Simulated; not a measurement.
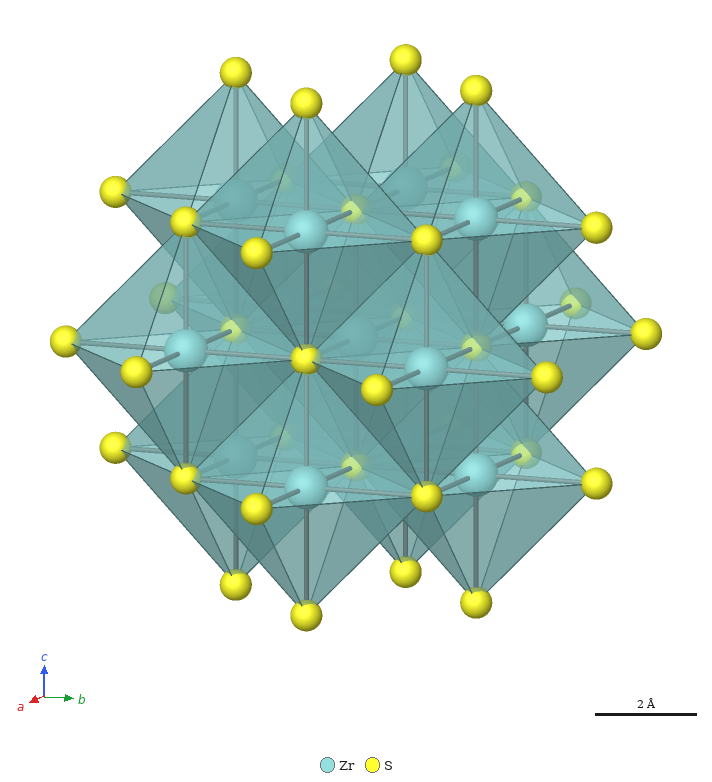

The structure as given in the input (polyhedral view of the cell 4 times as large as that of the calculation, set on its symmetry axes, seen slightly off an axis; polyhedra are completed across the faces of the cell).

# ZrS: phonon calculation

The run: phonon calculation of ZrS (Fm-3m, 2 atoms in the cell). Method and program: DFT PBEsol, scalar-relativistic, plane waves, PAW.

The run did not end well. It belongs to a series of runs on one base structure; here: electron-phonon coupling, resistivity and closed forms of Tc.

Log:
```
Engine: dft, x86_64-unknown-linux-gnu
Pseudopotentials: kind: paw
Pseudopotential: Zr, paw, valence charge 12, recommended cutoff 420 eV (normal), Zr.paw
Pseudopotential: S, paw, valence charge 6, recommended cutoff 420 eV (normal), S.paw
Functional definition: PBEsol
  exchange = pbesol_x
  correlation = pbesol_c
Crystal: 16 atoms, lattice volume = 275.494 Å³
Basis set: ecut = 420 eV, 5329 PW (Γ), exchange–correlation on 100×100×100 points (8 copies of the dense FFT grid, shifted against one another)
Bands: 104, of which v1, the nominal top of the filled ones, is band 72 counted from 1 (71 counted from 0)
Symmetry: 384 space group operations
k-points: 16 of 216
Non-local potential: Zr, projectors of the file, l = 0: 3, l = 1: 2, l = 2: 2, l = 3: 2
Non-local potential: S, projectors of the file, l = 0: 2, l = 1: 2, l = 2: 2
PAW form: soft (Blöchl's): semilocal exchange-correlation on the pseudo side does not see the compensation charge
PAW frozen core: Zr, regenerated for the run's functional, and the local potential with it (the file was generated under x = pbe(κ = 0.804, μ = 0.2195149727645171), c = pbe(β = 0.06672455060314922))
PAW frozen core: S, regenerated for the run's functional, and the local potential with it (the file was generated under x = pbe(κ = 0.804, μ = 0.2195149727645171), c = pbe(β = 0.06672455060314922))
PAW one-centre angular grid: Zr, 590 points (default); XC on 64 Gauss nodes
PAW one-centre angular grid: S, 110 points (default); XC on 64 Gauss nodes
Initial density: handed on by an earlier stage of this run
Initial wavefunctions: those handed on with the density
Functional: x = pbesol(κ = 0.804, μ = 0.12345679012345678), c = pbesol(β = 0.046)
SCF iter   1: F=—  HF=-40132.816191 eV  |F-HF|=—  |Δ(HF+E_count)|=         —  Δρ=8.70e-9  dr2=1.06e-13  ethr=1.00e-12  ⟨swp⟩=3.0  Hψ=4092  notcnv=0
preconditioner: auto → Kerker (q_TF=auto, 2.449 Å⁻¹)  [metal: Δε(μ)=0.037 eV  Ē_g=8.861 eV  σ=0.200 eV  W_gap=0.15  n_scr=64 (ndim 8)  ℏωp=20.0 eV  f_vac=0.000  D(μ)=11.00/eV (n_scr^D=88)]
SCF iter   2: F=-40132.816191 eV  HF=-40132.816191 eV  |F-HF|=1.46e-11  |Δ(HF+E_count)|=  7.28e-12  S|Δr|=    0.00e0  Δρ=5.22e-9  dr2=4.31e-14  ethr=1.00e-12  ⟨swp⟩=1.6  Hψ=1857  notcnv=0
SCF 1 converged in 2 iterations: F = -40132.816191 eV  dr2 = 4.31e-14
  greatest PAW one-centre occupation: 0.996 electrons in one spin orbital (limit 2), on the Zr atom at site 14 (counted from 0), in its partial waves of l = 0
Crystal: 2 atoms, lattice volume = 34.437 Å³
Basis set: ecut = 420 eV, 645 PW (Γ), exchange–correlation on 50×50×50 points (8 copies of the dense FFT grid, shifted against one another)
Bands: 13, of which v1, the nominal top of the filled ones, is band 9 counted from 1 (8 counted from 0)
Symmetry: 48 space group operations
k-points: 72 of 1728
Initial density: read from a saved state, or passed on in memory by an earlier SCF of this step, an earlier step, the calling program or the single point that the run made first
Initial wavefunctions: pseudopotential atomic-orbital guess
iter 1 solved again at ethr=3.41e-8 eV; its pass at ethr=3.10e-3 eV (dr2=6.13e-6 eV) is discarded
SCF iter   1: F=—  HF=-5016.602038 eV  |F-HF|=—  |Δ(HF+E_count)|=         —  Δρ=3.85e-7  dr2=4.80e-11  ethr=3.41e-8  ⟨swp⟩=3.2  Hψ=8191  notcnv=0
eigensolver tolerance schedule: the retry pair's looser diagonalisation over-reported the residual by 127815.17 of it (diagonalisation noise at an unbounded share of the residual, at the tolerance the schedule requests for it); recorded, not acted on — ethr = c·dr2/N_el stays at c = 1.0e-1
preconditioner: auto → Kerker (q_TF=auto, 2.449 Å⁻¹)  [metal: Δε(μ)=0.037 eV  Ē_g=8.877 eV  σ=0.200 eV  W_gap=0.15  n_scr=14 (ndim 8)  ℏωp=20.0 eV  f_vac=0.000  D(μ)=1.38/eV (n_scr^D=14)]
SCF iter   2: F=-5016.602024 eV  HF=-5016.602024 eV  |F-HF|=1.46e-11  |Δ(HF+E_count)|=   1.37e-5  S|Δr|=    0.00e0  Δρ=2.18e-7  dr2=1.76e-11  ethr=1.00e-12  ⟨swp⟩=4.5  Hψ=3127  notcnv=0
SCF 2 converged in 2 iterations: F = -5016.602024 eV  dr2 = 1.76e-11
  greatest PAW one-centre occupation: 0.996 electrons in one spin orbital (limit 2), on the Zr atom at site 0 (counted from 0), in its partial waves of l = 0
phonons: the bands overlap, so this run is a metal and interpolates without the dipole-dipole term. If the crystal is really an insulator or semiconductor, its LO-TO splitting is missing
Symmetry: 8 space group operations
k-points: 30 of 216 (time reversal used)
iter 1 solved again at ethr=3.81e-9 eV; its pass at ethr=3.10e-3 eV (dr2=5.49e-6 eV) is discarded
SCF iter   1: F=—  HF=-40132.816269 eV  |F-HF|=—  |Δ(HF+E_count)|=         —  Δρ=4.42e-5  dr2=5.61e-6  ethr=3.81e-9  ⟨swp⟩=3.0  Hψ=10646  notcnv=0  defer=32
preconditioner: auto → Kerker (q_TF=auto, 2.449 Å⁻¹)  [metal: Δε(μ)=0.036 eV  Ē_g=8.861 eV  σ=0.200 eV  W_gap=0.15  n_scr=64 (ndim 8)  ℏωp=20.0 eV  f_vac=0.000  D(μ)=11.00/eV (n_scr^D=88)]
SCF iter   2: F=—  HF=-40132.816159 eV  |F-HF|=—  |Δ(HF+E_count)|=   1.11e-4  S|Δr|=    0.00e0  Δρ=2.70e-5  dr2=2.19e-6  ethr=3.81e-9  ⟨swp⟩=1.1  Hψ=2604  notcnv=0  defer=32
SCF iter   3: F=—  HF=-40132.816158 eV  |F-HF|=—  |Δ(HF+E_count)|=   5.35e-7  S|Δr|=    0.00e0  Δρ=2.91e-6  dr2=2.66e-8  ethr=1.52e-9  ⟨swp⟩=2.0  Hψ=3652  notcnv=0  defer=32
SCF iter   4: F=—  HF=-40132.816158 eV  |F-HF|=—  |Δ(HF+E_count)|=   2.98e-9  S|Δr|=    0.00e0  Δρ=6.41e-7  dr2=1.81e-9  ethr=1.85e-11  ⟨swp⟩=2.1  Hψ=3720  notcnv=0  defer=32
SCF iter   5: F=—  HF=-40132.816158 eV  |F-HF|=—  |Δ(HF+E_count)|=  3.42e-10  S|Δr|=    0.00e0  Δρ=1.65e-7  dr2=1.32e-10  ethr=1.26e-12  ⟨swp⟩=2.0  Hψ=3453  notcnv=0  defer=32
SCF iter   6: F=-40132.816158 eV  HF=-40132.816158 eV  |F-HF|=7.28e-12  |Δ(HF+E_count)|=  7.28e-12  S|Δr|=    0.00e0  Δρ=3.08e-8  dr2=3.75e-12  ethr=1.00e-12  ⟨swp⟩=4.3  Hψ=11436  notcnv=0
SCF 3 converged in 6 iterations: F = -40132.816158 eV  dr2 = 3.75e-12
  greatest PAW one-centre occupation: 0.996 electrons in one spin orbital (limit 2), on the Zr atom at site 8 (counted from 0), in its partial waves of l = 0
iter 1 solved again at ethr=4.48e-8 eV; its pass at ethr=3.10e-3 eV (dr2=6.45e-5 eV) is discarded
SCF iter   1: F=—  HF=-40132.816594 eV  |F-HF|=—  |Δ(HF+E_count)|=         —  Δρ=8.86e-5  dr2=6.70e-5  ethr=4.48e-8  ⟨swp⟩=2.4  Hψ=10729  notcnv=0  defer=32
SCF iter   2: F=—  HF=-40132.816468 eV  |F-HF|=—  |Δ(HF+E_count)|=   1.26e-4  S|Δr|=    0.00e0  Δρ=5.16e-5  dr2=2.71e-5  ethr=4.48e-8  ⟨swp⟩=1.4  Hψ=2606  notcnv=0  defer=32
SCF iter   3: F=—  HF=-40132.816464 eV  |F-HF|=—  |Δ(HF+E_count)|=   3.84e-6  S|Δr|=    0.00e0  Δρ=1.08e-5  dr2=1.42e-6  ethr=1.88e-8  ⟨swp⟩=2.0  Hψ=3576  notcnv=0  defer=32
SCF iter   4: F=—  HF=-40132.816178 eV  |F-HF|=—  |Δ(HF+E_count)|=   2.87e-4  S|Δr|=    0.00e0  Δρ=3.54e-6  dr2=5.42e-8  ethr=9.88e-10  ⟨swp⟩=2.0  Hψ=3591  notcnv=0  defer=32
SCF iter   5: F=—  HF=-40132.816178 eV  |F-HF|=—  |Δ(HF+E_count)|=   1.57e-8  S|Δr|=    0.00e0  Δρ=6.52e-7  dr2=1.68e-9  ethr=3.76e-11  ⟨swp⟩=2.0  Hψ=4049  notcnv=0  defer=32
SCF iter   6: F=—  HF=-40132.816178 eV  |F-HF|=—  |Δ(HF+E_count)|=  3.93e-10  S|Δr|=    0.00e0  Δρ=1.06e-7  dr2=4.74e-11  ethr=1.17e-12  ⟨swp⟩=2.0  Hψ=3738  notcnv=0  defer=32
SCF iter   7: F=-40132.816178 eV  HF=-40132.816178 eV  |F-HF|=7.28e-12  |Δ(HF+E_count)|=  1.46e-11  S|Δr|=    0.00e0  Δρ=2.62e-8  dr2=3.20e-12  ethr=1.00e-12  ⟨swp⟩=5.1  Hψ=10732  notcnv=0
SCF 4 converged in 7 iterations: F = -40132.816178 eV  dr2 = 3.20e-12
SCF converged after 2 iterations
Stability not checked: this state was not tested for a lower state beside it, because cold or Methfessel-Paxton smearing, or corrected tetrahedra, fill the levels in a way that the test cannot read (fill_not_monotonic; see scf.lower_state_search)
Free energy (F): -40132.816191 eV
Harris-Foulkes:  -40132.816191 eV  (|F-HF|=1.46e-11)
Internal energy: -40132.813558 eV  (E = F + TS)
E sigma→0 (E₀):  -40132.815533 eV
Entropy (-TS):   -0.002633 eV (-0.165 meV/atom)
Fermi energy:    15.262962 eV
--- Per-component energies (eV) ---
  E_band       = -478.801192
  E_kinetic    = 3572.305123
  E_local      = -5372.623849  (includes V_loc(G=0)·N_el)
  E_nonlocal   = 876.105080
  E_hartree    = 1696.839078
  E_xc         = -2077.491905
  E_vxc        = -2255.442606  (∫ρ·V_xc dr)
  E_paw        = -27875.512531  (= ΣΔE_a)
  E_vpaw       = -692.823319  (= ΣTr[D̂ρ^β])
  E_aug_tail   = 0.000216  (compensation charges beyond the density's cutoff)
  E_ewald      = -10954.256129
  E_core_change = 1.821358  (= ΣΔE_core)
  E_smearing   = -0.002633  (= −TS)
  E_closure    = -0.000000  (closes the sum)
  Σ components = -40132.816191   (vs F -40132.816191, Δ=0.00e0)
--- Forces (eV/Å), atoms counted from 1 ---
  atom   1  Zr     0.00000000    -0.00000000     0.00000000
  atom   2  S      0.00000000     0.00000000     0.00000000
  atom   3  Zr     0.00000000    -0.00000000     0.00000000
  atom   4  S      0.00000000    -0.00000000     0.00000000
  atom   5  Zr     0.00000000     0.00000000     0.00000000
  atom   6  S      0.00000000     0.00000000    -0.00000000
  atom   7  Zr     0.00000000    -0.00000000     0.00000000
  atom   8  S      0.00000000    -0.00000000    -0.00000000
  atom   9  Zr     0.00000000    -0.00000000     0.00000000
  atom  10  S      0.00000000     0.00000000     0.00000000
  atom  11  Zr     0.00000000    -0.00000000    -0.00000000
  atom  12  S      0.00000000    -0.00000000     0.00000000
  atom  13  Zr     0.00000000    -0.00000000     0.00000000
  atom  14  S      0.00000000     0.00000000     0.00000000
  atom  15  Zr     0.00000000    -0.00000000     0.00000000
  atom  16  S      0.00000000    -0.00000000     0.00000000
  max |Σ_I F_I| component: 5.34e-28 eV/Å
--- Band table (eV; the first three rows and the last of 16) ---
  k-point 0: bands = ["-34.4803", "-34.4465", "-34.4465", "-34.4465", "-34.4465", "-34.4360", "-34.4360", "-34.4360", "-12.9055", "-12.9055", "-12.9055", "-12.9055", "-12.8095", "-12.8095", "-12.8095", "-12.6085", "-12.6085", "-12.6085", "-12.6085", "-12.6085", "-12.6085", "-12.5131", "-12.5131", "-12.5131", "-12.5131", "-12.5131", "-12.5131", "-12.5131", "-12.5131", "-12.4764", "-12.4764", "-12.4764", "-0.7533", "0.1413", "0.1413", "0.1413", "0.9993", "0.9993", "0.9993", "0.9993", "7.0210", "7.0210", "7.0210", "7.0210", "8.9648", "8.9648", "8.9648", "9.1402", "9.1402", "9.1402", "9.1402", "9.1402", "9.1402", "9.1402", "9.1402", "10.8171", "10.8171", "10.8171", "10.8171", "10.8171", "10.8171", "11.6019", "11.6019", "11.6019", "11.7795", "11.7795", "11.7795", "13.8190", "13.8190", "13.8190", "14.5417", "14.5417", "15.8134", "15.8134", "15.8134", "16.8796", "16.8796", "16.8796", "16.8796", "16.8796", "16.8796", "16.8796", "16.8796", "17.1991", "17.1991", "17.1991", "17.1991", "17.2446", "17.2446", "17.2446", "17.2446", "17.5073", "17.8499", "17.8499", "17.8499", "17.8499", "17.8499", "17.8499", "18.2683", "18.2683", "18.2683", "18.9524", "18.9524", "18.9524"]
  k-point 1: bands = ["-34.4781", "-34.4488", "-34.4458", "-34.4458", "-34.4458", "-34.4367", "-34.4367", "-34.4367", "-12.8908", "-12.8908", "-12.8908", "-12.8783", "-12.7997", "-12.7997", "-12.7997", "-12.6193", "-12.6193", "-12.6193", "-12.6022", "-12.6022", "-12.6022", "-12.5288", "-12.5288", "-12.5288", "-12.5196", "-12.5196", "-12.5196", "-12.5107", "-12.5107", "-12.5068", "-12.4789", "-12.4789", "-0.6544", "0.1941", "0.1941", "0.1941", "0.8514", "0.9357", "0.9357", "0.9357", "7.1726", "7.1726", "7.1726", "7.2756", "8.9015", "8.9015", "8.9015", "9.1444", "9.1444", "9.1444", "9.2254", "9.2254", "9.2254", "9.2430", "9.2430", "10.3333", "10.3333", "10.3333", "10.6580", "10.6580", "10.6580", "11.2161", "11.3928", "11.3928", "12.0900", "12.0900", "12.0900", "13.9875", "13.9875", "14.0458", "15.0491", "15.0491", "16.0641", "16.0641", "16.0641", "16.0827", "16.0827", "16.0827", "16.1633", "16.5175", "16.5175", "16.9268", "16.9268", "16.9268", "17.1833", "17.1833", "17.1833", "17.7802", "17.7802", "17.7802", "17.7997", "17.7997", "17.7997", "17.9188", "17.9359", "17.9359", "17.9359", "18.4517", "18.4991", "18.4991", "18.4991", "19.0632", "19.0632", "19.0632"]
  k-point 2: bands = ["-34.4719", "-34.4550", "-34.4439", "-34.4439", "-34.4439", "-34.4386", "-34.4386", "-34.4386", "-12.8516", "-12.8516", "-12.8516", "-12.8029", "-12.7856", "-12.7856", "-12.7856", "-12.6355", "-12.6355", "-12.6355", "-12.5885", "-12.5849", "-12.5849", "-12.5849", "-12.5698", "-12.5698", "-12.5698", "-12.5372", "-12.5372", "-12.5372", "-12.5040", "-12.5040", "-12.4856", "-12.4856", "-0.3757", "0.3411", "0.3411", "0.3411", "0.4810", "0.7677", "0.7677", "0.7677", "7.5942", "7.5942", "7.5942", "7.9689", "8.6710", "8.6710", "8.6710", "9.1762", "9.1762", "9.1762", "9.4708", "9.4708", "9.4708", "9.5479", "9.5479", "9.6762", "9.6762", "9.6762", "10.1100", "10.2778", "10.2778", "10.2778", "10.6906", "10.6906", "12.9053", "12.9053", "12.9053", "14.3859", "14.3903", "14.3903", "14.9659", "14.9659", "14.9659", "15.3508", "15.7621", "15.7621", "16.2001", "16.2001", "16.7684", "16.7684", "16.7684", "17.0580", "17.0580", "17.0580", "17.2508", "17.2508", "17.2508", "17.6290", "17.6290", "17.6290", "17.6323", "17.6323", "17.6323", "18.6366", "18.6366", "18.6366", "18.8484", "18.8484", "18.8484", "18.9008", "19.0484", "19.0484", "19.0484", "19.0552"]
  k-point 15: bands = ["-34.4565", "-34.4565", "-34.4523", "-34.4523", "-34.4412", "-34.4412", "-34.4372", "-34.4372", "-12.7773", "-12.7773", "-12.7476", "-12.7476", "-12.7430", "-12.7430", "-12.6986", "-12.6986", "-12.6977", "-12.6977", "-12.6683", "-12.6683", "-12.5927", "-12.5927", "-12.5847", "-12.5847", "-12.5539", "-12.5539", "-12.5434", "-12.5434", "-12.5265", "-12.5265", "-12.5091", "-12.5091", "0.1252", "0.1252", "0.3855", "0.3855", "0.5555", "0.5555", "0.6512", "0.6512", "7.9932", "7.9932", "8.1676", "8.1676", "8.4459", "8.4459", "8.5381", "8.5381", "9.2988", "9.2988", "9.3792", "9.3792", "9.3950", "9.3950", "9.4328", "9.4328", "9.5732", "9.5732", "9.9800", "9.9800", "10.3344", "10.3344", "10.5086", "10.5086", "13.1573", "13.1573", "14.4135", "14.4135", "15.3792", "15.3792", "15.4159", "15.4159", "15.5398", "15.5398", "15.5456", "15.5456", "16.0367", "16.0367", "16.1253", "16.1253", "16.2453", "16.2453", "16.5350", "16.5350", "16.7231", "16.7231", "17.1110", "17.1110", "17.1160", "17.1160", "17.1162", "17.1162", "17.3662", "17.3662", "17.7329", "17.7329", "17.8964", "17.8964", "18.4114", "18.4114", "19.2453", "19.2453", "19.8634", "19.8634"]
--- Phonons: 2 displaced members + reference (amplitude 0.0025 Å, Σ member SCF iterations 13) ---
  symmetry images taken by strict's conditions (phonons.symmetry_images: auto; settled by the scattering of the electrons by the phonons, which is asked for)
  ASR residual: 3.459e-4 → 0.000e0 eV/Å²; symmetrization residual: 2.769e-4 eV/Å²
  largest component of a force at the reference: 1.9e-28 eV/Å
  ASR residual per site (eV/Å²): 3.46e-4 1.01e-7
  Γ frequencies (cm⁻¹): 0.00 0.00 0.00 255.76 255.76 255.76
  density of states and harmonic sums: on the 22×22×22 q-mesh, interpolated from the force constants of a 2×2×2 supercell (no non-analytic term)
  largest difference from the sums on the solved wave vectors: F 1.66e-1 eV, S 2.22e-4 and C_V 5.65e-5 eV/K
  zero-point energy: 0.069063 eV/cell   skipped modes (ω ≤ 0): 273, of them read as no rigid motion or as one in doubt: 270 (8.573e-1 modes/cell left out, lowest -147.98 cm⁻¹)   left out of the sums: 1.43e-1 of the cell's modes: C_V's classical limit lies that fraction below 3 k_B per atom; for a crystal, a wire or a layer, F and S can be off by more, and a phonons.interpolated_qmesh denser along its periods is the remedy for the sampling
Error: electrical resistivity: the mode of lowest frequency at the wavevector [0.0000, -0.5000, -0.5000] is imaginary, -147.98 cm⁻¹ (written negative): the force constants describe an unstable lattice; relax the structure, enlarge phonons.supercell (under dfpt, kpoints.mp_grid), or, with a block electrical_resistivity or superconductivity, name a file of force constants under which the crystal is stable (phonons.electron_phonon_force_constants)
The harmonic force constants that this run solved are whole in [file]
```

This output came from the following input.

Input:
```yaml
crystal:
  lattice:
    - [0.0, 2.5822446051, 2.5822446051]
    - [2.5822446051, 0.0, 2.5822446051]
    - [2.5822446051, 2.5822446051, 0.0]
  atoms:
    - { symbol: Zr, position: [0.5, 0.5, 0.5] }
    - { symbol: S, position: [0.0, 0.0, 0.0] }
basis:
  ecutwfc: 420
  ecutrho_ratio: 4
kpoints:
  mp_grid: { grid: [12, 12, 12] }
hamiltonian:
  xc: pbesol
scf:
  occupations: { method: methfessel_paxton, width: 0.2 }
output: {}
phonons:
  supercell: [2, 2, 2]
  qpath:
    path:
      - [[0.0, 0.0, 0.0], [0.5, 0.0, 0.5], [0.625, 0.25, 0.625]]
      - [[0.375, 0.375, 0.75], [0.0, 0.0, 0.0], [0.5, 0.5, 0.5], [0.5, 0.25, 0.75], [0.5, 0.0, 0.5]]
    npoints: 6
  electrical_resistivity: { mesh: [24, 24, 24], temperatures: [50, 100, 200, 300, 500] }
  superconductivity: { mesh: [24, 24, 24], eliashberg_equations: false }
```

Run as:
```bash
dft run input.yaml --threads 8 --pin off --max-ram 15360MiB --backend cpu --events-out ev --progress --plain --runs-dir out
```

What the run reported:

- outcome: ended with an error
- space group (tolerance 0.01 Å): Fm-3m (225)
- electrons treated: 144
- free energy: −40132.8162 eV
- Fermi energy: 15.263 eV
- largest force (length of the vector): under 0.001 eV/Å
- hardware: 8 threads of AMD EPYC (Zen 5), 32 GiB of memory available, shared host
- wall time: 5.8 s (CPU time 41 s)
- peak memory: 1.9 GiB

Diagnosis:

The run ended with an error: “electrical resistivity: the mode of lowest frequency at the wavevector [0.0000, -0.5000, -0.5000] is imaginary, -147.98 cm⁻¹ (written negative): the force constants describe an unstable lattice …”
